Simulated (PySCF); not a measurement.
# C5H7B: electronic excitations at several levels of theory, part 2 of 2

PySCF 2.14.0. Atoms count from 0.

## 9. TDDFT and polarisability: CAM-B3LYP/def2-SVPD

The job: settings as JSON, then the geometry in Å.

```
{"job": {"kind": "uv", "xc": "CAM-B3LYP", "basis": "def2-SVPD", "ip": true}, "charge": 0, "multiplicity": 1}
B      1.444818    -0.625885    -0.967534
C      0.410686    -0.953133     0.364721
C     -0.525882    -1.904061    -0.129714
C     -1.366243    -1.289459    -1.061270
C     -0.963732     0.045044    -1.191225
C      0.124583     0.299563    -0.316952
H      2.550021    -0.220949    -0.684195
H      1.232665    -1.219135    -1.991726
H      1.002795    -1.053481     1.274444
H     -0.527339    -2.963874     0.130284
H     -2.118575    -1.790164    -1.670047
H     -1.370181     0.767024    -1.901514
H      0.490785     1.281288    -0.017084
```

Method: TDDFT CAM-B3LYP/def2-SVPD, vertical, gas phase, core orbitals frozen in the response.

The program printed:

```text
coarse grid: 10856 points
cycle   1  E = -219.1799592957  dE =  1.111e+00  |g| = 2.514e-01  |ddm| = 7.502e+00
cycle   2  E = -219.1944288676  dE = -1.447e-02  |g| = 1.722e-01  |ddm| = 1.290e+00
cycle   3  E = -219.2016816682  dE = -7.253e-03  |g| = 4.197e-02  |ddm| = 4.338e-01
cycle   4  E = -219.2021543094  dE = -4.726e-04  |g| = 6.462e-03  |ddm| = 1.312e-01
cycle   5  E = -219.2021636991  dE = -9.390e-06  |g| = 3.574e-03  |ddm| = 2.595e-02
cycle   6  E = -219.2021668615  dE = -3.162e-06  |g| = 7.707e-04  |ddm| = 9.673e-03
final grid: 104856 points
cycle   7  E = -219.2485993302  dE = -3.284e-05  |g| = 3.673e-03  |ddm| = 1.339e-01
cycle   8  E = -219.2485991849  dE =  1.452e-07  |g| = 3.904e-03  |ddm| = 1.638e-02
cycle   9  E = -219.2486032784  dE = -4.093e-06  |g| = 3.444e-04  |ddm| = 8.693e-03
cycle  10  E = -219.2486032988  dE = -2.035e-08  |g| = 2.434e-04  |ddm| = 1.449e-03
cycle  11  E = -219.2486033148  dE = -1.607e-08  |g| = 2.439e-05  |ddm| = 6.923e-04
cycle  12  E = -219.2486033151  dE = -2.390e-10  |g| = 1.090e-05  |ddm| = 1.123e-04
converged SCF energy = -219.2486033151

Static polarisability (au): isotropic 70.161, principal 56.560 69.951 83.972

Singlet excitations
state   eV       nm        f      main configurations
  1   4.4343    279.6   0.02259   H->L 0.94
  2   5.4487    227.5   0.19961   H-1->L 0.94
  3   5.8253    212.8   0.00028   H-2->L 0.98
  4   7.1948    172.3   0.01917   H-3->L 0.29, H->L+1 0.27, H-1->L+1 0.24
  5   7.2260    171.6   0.05213   H->L+1 0.60, H-3->L 0.11, H-1->L+1 0.11
  6   7.4416    166.6   0.01359   H-1->L+1 0.55, H-3->L 0.21, H-1->L+2 0.15
  7   7.6227    162.7   0.17268   H->L+2 0.79, H->L+5 0.10
  8   7.7213    160.6   0.11620   H-1->L+2 0.37, H-3->L 0.25, H-4->L 0.17
  9   7.8426    158.1   0.00963   H->L+3 0.64, H-4->L 0.28
 10   7.9337    156.3   0.01505   H-5->L 0.62, H-1->L+3 0.21

Triplet excitations (Tamm-Dancoff, eV): 3.3720 3.6299 5.4346 5.8322
Vertical ionisation energy (delta-SCF) = 9.3530 eV
Vertical electron affinity (delta-SCF) = -0.1185 eV
```

Run time: 2 min. Hardware: 1 thread of Arm Neoverse V1, shared host; peak memory 0.89 GiB.

This run: HOMO -8.58 eV, LUMO -0.57 eV; lowest singlet 4.43 eV.

## 10. TDDFT and polarisability: wB97X-D/def2-SVPD

Same as in step 9 but for these lines:

```diff
@@ -1,2 +1,2 @@
-{"job": {"kind": "uv", "xc": "CAM-B3LYP", "basis": "def2-SVPD", "ip": true}, "charge": 0, "multiplicity": 1}
+{"job": {"kind": "uv", "xc": "wB97X-D", "basis": "def2-SVPD", "ip": true}, "charge": 0, "multiplicity": 1}
 B      1.444818    -0.625885    -0.967534
```

With the program's defaults for keys left out, this is: TDDFT wB97X-D/def2-SVPD, vertical, gas phase, core orbitals frozen in the response.

The program printed:

```text
coarse grid: 10856 points
cycle   1  E = -219.2572527160  dE =  1.190e+00  |g| = 2.334e-01  |ddm| = 6.521e+00
cycle   2  E = -219.2732188576  dE = -1.597e-02  |g| = 1.268e-01  |ddm| = 1.058e+00
cycle   3  E = -219.2770146524  dE = -3.796e-03  |g| = 4.075e-02  |ddm| = 3.670e-01
cycle   4  E = -219.2774903602  dE = -4.757e-04  |g| = 3.542e-03  |ddm| = 1.450e-01
cycle   5  E = -219.2774956627  dE = -5.302e-06  |g| = 2.095e-03  |ddm| = 2.314e-02
final grid: 104856 points
cycle   6  E = -219.3121763561  dE = -7.952e-05  |g| = 3.447e-03  |ddm| = 2.045e-01
cycle   7  E = -219.3121784362  dE = -2.080e-06  |g| = 2.611e-03  |ddm| = 2.752e-02
cycle   8  E = -219.3121802886  dE = -1.852e-06  |g| = 6.022e-04  |ddm| = 9.015e-03
cycle   9  E = -219.3121803988  dE = -1.103e-07  |g| = 2.672e-04  |ddm| = 2.284e-03
cycle  10  E = -219.3121804196  dE = -2.077e-08  |g| = 4.675e-05  |ddm| = 7.868e-04
cycle  11  E = -219.3121804211  dE = -1.469e-09  |g| = 1.720e-05  |ddm| = 2.412e-04
cycle  12  E = -219.3121804213  dE = -2.121e-10  |g| = 6.651e-06  |ddm| = 7.972e-05
converged SCF energy = -219.3121804213

Static polarisability (au): isotropic 70.314, principal 56.869 70.032 84.043

Singlet excitations
state   eV       nm        f      main configurations
  1   4.4487    278.7   0.02271   H->L 0.95
  2   5.4644    226.9   0.19974   H-1->L 0.94
  3   5.7936    214.0   0.00039   H-2->L 0.98
  4   7.2279    171.5   0.00071   H-3->L 0.56, H-1->L+1 0.17, H-1->L+2 0.15
  5   7.4699    166.0   0.15049   H->L+1 0.81
  6   7.6832    161.4   0.08654   H-1->L+1 0.54, H-3->L 0.23
  7   7.7335    160.3   0.11588   H->L+2 0.87
  8   7.8129    158.7   0.03075   H-1->L+2 0.45, H-5->L 0.18, H-1->L+1 0.15
  9   7.9242    156.5   0.00818   H-4->L 0.55, H-5->L 0.39
 10   7.9765    155.4   0.06155   H-5->L 0.28, H-1->L+2 0.21, H-4->L 0.20

Triplet excitations (Tamm-Dancoff, eV): 3.4302 3.6725 5.4434 5.9204
Vertical ionisation energy (delta-SCF) = 9.3052 eV
```

Wall time 93 s (1 thread of Arm Neoverse V1, shared host); peak memory 0.83 GiB.

In short: HOMO -9.10 eV, LUMO 0.11 eV; lowest singlet 4.45 eV.

## 11. TDDFT and polarisability: LC-wPBE/def2-SVPD

Same as in step 10 but for these lines:

```diff
@@ -1,2 +1,2 @@
-{"job": {"kind": "uv", "xc": "wB97X-D", "basis": "def2-SVPD", "ip": true}, "charge": 0, "multiplicity": 1}
+{"job": {"kind": "uv", "xc": "LC-wPBE", "basis": "def2-SVPD", "ip": true}, "charge": 0, "multiplicity": 1}
 B      1.444818    -0.625885    -0.967534
```

Method: TDDFT LC-wPBE/def2-SVPD, vertical, gas phase, core orbitals frozen in the response.

The program printed:

```text
coarse grid: 10856 points
cycle   1  E = -219.1662344480  dE =  1.375e+00  |g| = 2.433e-01  |ddm| = 6.856e+00
cycle   2  E = -219.1898037930  dE = -2.357e-02  |g| = 7.759e-02  |ddm| = 1.123e+00
cycle   3  E = -219.1913720155  dE = -1.568e-03  |g| = 4.724e-02  |ddm| = 3.631e-01
cycle   4  E = -219.1919378829  dE = -5.659e-04  |g| = 5.185e-03  |ddm| = 1.277e-01
cycle   5  E = -219.1919481991  dE = -1.032e-05  |g| = 2.405e-03  |ddm| = 2.834e-02
cycle   6  E = -219.1919500208  dE = -1.822e-06  |g| = 8.390e-04  |ddm| = 6.917e-03
final grid: 104856 points
cycle   7  E = -219.2319805377  dE = -2.491e-05  |g| = 3.749e-03  |ddm| = 9.917e-02
cycle   8  E = -219.2319824998  dE = -1.962e-06  |g| = 2.888e-03  |ddm| = 1.956e-02
cycle   9  E = -219.2319845444  dE = -2.045e-06  |g| = 2.523e-04  |ddm| = 6.501e-03
cycle  10  E = -219.2319845641  dE = -1.970e-08  |g| = 1.699e-04  |ddm| = 1.406e-03
cycle  11  E = -219.2319845729  dE = -8.776e-09  |g| = 3.208e-05  |ddm| = 5.603e-04
cycle  12  E = -219.2319845737  dE = -8.359e-10  |g| = 1.742e-05  |ddm| = 1.523e-04
converged SCF energy = -219.2319845737

Static polarisability (au): isotropic 68.599, principal 55.145 68.376 82.275

Singlet excitations
state   eV       nm        f      main configurations
  1   4.5071    275.1   0.02391   H->L 0.93
  2   5.5300    224.2   0.21043   H-1->L 0.93
  3   5.9759    207.5   0.00025   H-2->L 0.97
  4   7.5640    163.9   0.00125   H-3->L 0.55, H-1->L+5 0.20, H-1->L+1 0.10
  5   7.8206    158.5   0.24277   H->L+1 0.44, H->L+5 0.43
  6   7.9194    156.6   0.11188   H-5->L 0.38, H-3->L 0.28, H-1->L+1 0.12
  7   8.0628    153.8   0.00480   H-4->L 0.42, H->L+2 0.29, H->L+1 0.14
  8   8.1170    152.7   0.03511   H-4->L 0.35, H->L+2 0.19, H-1->L+1 0.12
  9   8.1299    152.5   0.04467   H-5->L 0.27, H-1->L+1 0.27, H->L+2 0.12
 10   8.2390    150.5   0.06832   H-1->L+2 0.38, H-1->L+1 0.14, H-5->L 0.12

Triplet excitations (Tamm-Dancoff, eV): 3.2539 3.6450 5.4889 5.9012
Vertical ionisation energy (delta-SCF) = 9.4380 eV
```

It took 2.4 min on 1 thread of Arm Neoverse V1, shared host; peak memory 0.81 GiB.

This run: HOMO -9.90 eV, LUMO 0.44 eV; lowest singlet 4.51 eV.

## 12. Excited states and response: PBE0/6-31G*

Same as in step 11 but for these lines:

```diff
@@ -1,2 +1,2 @@
-{"job": {"kind": "uv", "xc": "LC-wPBE", "basis": "def2-SVPD", "ip": true}, "charge": 0, "multiplicity": 1}
+{"job": {"kind": "uv", "xc": "PBE0", "basis": "6-31G*"}, "charge": 0, "multiplicity": 1}
 B      1.444818    -0.625885    -0.967534
```

With the program's defaults for keys left out, this is: TDDFT PBE0/6-31G*, vertical, gas phase, core orbitals frozen in the response.

The program printed:

```text
coarse grid: 10856 points
cycle   1  E = -219.2837782527  dE =  9.271e-01  |g| = 3.253e-01  |ddm| = 3.366e+00
cycle   2  E = -219.2835513779  dE =  2.269e-04  |g| = 3.475e-01  |ddm| = 7.515e-01
cycle   3  E = -219.3153282830  dE = -3.178e-02  |g| = 4.330e-02  |ddm| = 4.331e-01
cycle   4  E = -219.3155329222  dE = -2.046e-04  |g| = 3.209e-02  |ddm| = 7.290e-02
cycle   5  E = -219.3158068417  dE = -2.739e-04  |g| = 6.272e-03  |ddm| = 3.839e-02
cycle   6  E = -219.3158194515  dE = -1.261e-05  |g| = 1.936e-03  |ddm| = 9.013e-03
cycle   7  E = -219.3158205310  dE = -1.079e-06  |g| = 1.304e-04  |ddm| = 2.060e-03
final grid: 104856 points
cycle   8  E = -219.2643857484  dE = -2.338e-05  |g| = 7.112e-03  |ddm| = 2.459e-02
cycle   9  E = -219.2643821127  dE =  3.636e-06  |g| = 8.221e-03  |ddm| = 1.788e-02
cycle  10  E = -219.2644001159  dE = -1.800e-05  |g| = 6.005e-04  |ddm| = 9.457e-03
cycle  11  E = -219.2644002078  dE = -9.194e-08  |g| = 2.125e-04  |ddm| = 7.312e-04
cycle  12  E = -219.2644002197  dE = -1.186e-08  |g| = 7.308e-05  |ddm| = 2.556e-04
cycle  13  E = -219.2644002209  dE = -1.262e-09  |g| = 2.446e-05  |ddm| = 9.107e-05
cycle  14  E = -219.2644002211  dE = -1.506e-10  |g| = 6.927e-06  |ddm| = 3.357e-05
converged SCF energy = -219.2644002211

Static polarisability (au): isotropic 59.627, principal 43.530 60.342 75.008

Singlet excitations
state   eV       nm        f      main configurations
  1   4.4710    277.3   0.02089   H->L 0.96
  2   5.6313    220.2   0.17772   H-1->L 0.91
  3   5.7038    217.4   0.00799   H-2->L 0.96
  4   7.1871    172.5   0.01234   H-3->L 0.73, H-1->L+1 0.25
  5   7.7931    159.1   0.02368   H-5->L 0.76, H-1->L+1 0.16
  6   7.8628    157.7   0.01015   H-4->L 0.94
  7   7.9055    156.8   0.22271   H->L+1 0.85
  8   8.1293    152.5   0.10036   H-1->L+1 0.41, H-5->L 0.18, H-6->L 0.14
  9   8.1449    152.2   0.03025   H-6->L 0.83
 10   8.5762    144.6   0.02128   H-7->L 0.88

Triplet excitations (Tamm-Dancoff, eV): 3.3858 3.6033 5.2992 5.8695
```

Wall time 11 s (1 thread of Arm Neoverse V1, shared host); peak memory 0.59 GiB.

In short: HOMO -7.03 eV, LUMO -1.28 eV; lowest singlet 4.47 eV.

## 13. Run by run: electronic excitations

Excitations and ground-state properties, with basis size and wall time:

```csv
run,lowest singlet (eV),brightest (eV),f,gap (eV),α (Å³),μ (D),functions,time
HF/def2-SVPD,5.02,8.11,0.216,11.32,10.16,1.29,176,21 s
LDA/def2-SVPD,4.03,5.37,0.163,3.61,10.74,1.35,176,94 s
PBE/def2-SVPD,4.10,5.34,0.161,3.69,10.63,1.39,176,1.9 min
B3LYP/def2-SVPD,4.33,5.39,0.182,5.26,10.50,1.33,176,99 s
PBE0/def2-SVPD,4.38,5.48,0.184,5.65,10.40,1.34,176,1.7 min
BHandHLYP/def2-SVPD,4.61,5.50,0.202,7.60,10.29,1.28,176,89 s
CAM-B3LYP/def2-SVPD,4.43,5.45,0.200,8.01,10.40,1.27,176,2 min
wB97X-D/def2-SVPD,4.45,5.46,0.200,9.21,10.42,1.26,176,93 s
LC-wPBE/def2-SVPD,4.51,7.82,0.243,10.34,10.17,1.24,176,2.4 min
PBE0/6-31G*,4.47,7.91,0.223,5.75,8.84,1.39,98,11 s
```

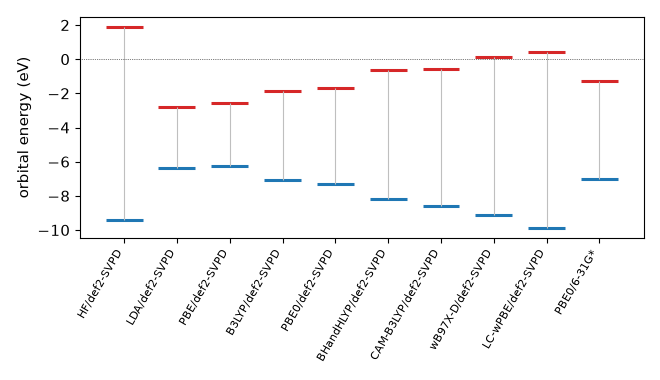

HOMO (blue) and LUMO (red) run by run.

## 14. Results

The summary covers parts 1 to 2.

```
                                quantity                        value
                             point group                           Cs
    rotational constants (main isotopes)         6.43, 4.76, 3.59 GHz
           lowest singlet (HF/def2-SVPD)  5.02 eV (247 nm), f = 0.039
brightest single state of those computed  state 7, 8.11 eV, f = 0.216
                          lowest triplet                      3.07 eV
             range of the lowest singlet              4.03 to 5.02 eV
```

In words: Single values in the summary come from the first sound run of each kind (HF/def2-SVPD), which need not be the best level. The start of the PBE0/def2-SVP relaxation was shaken at random by about 0.01 Å, so part of the energy gained, and of the first lengths quoted, undoes that. Over 8 steps the energy fell by 0.209 eV; of the close pairs, C2–C3 changed most, 1.354 to 1.397 Å. No frequency check was run at this level, so the end point may be a saddle. The lowest singlet, at 5.02 eV, is HOMO−1→LUMO 0.80, HOMO→LUMO 0.12 and is weak; of the 10 states computed, the strongest absorption comes from state 7 at 8.11 eV. The lowest triplet lies 1.95 eV below the lowest singlet (triplets in Tamm-Dancoff, singlets in full TDDFT). The lowest singlet runs from 4.03 eV (LDA/def2-SVPD) to 5.02 eV (HF/def2-SVPD), while the orbital gap spans 3.61 to 11.32 eV. The lowest state need not be the same one in every run. The runs solved for a few states only, so the brightest column depends on that window.
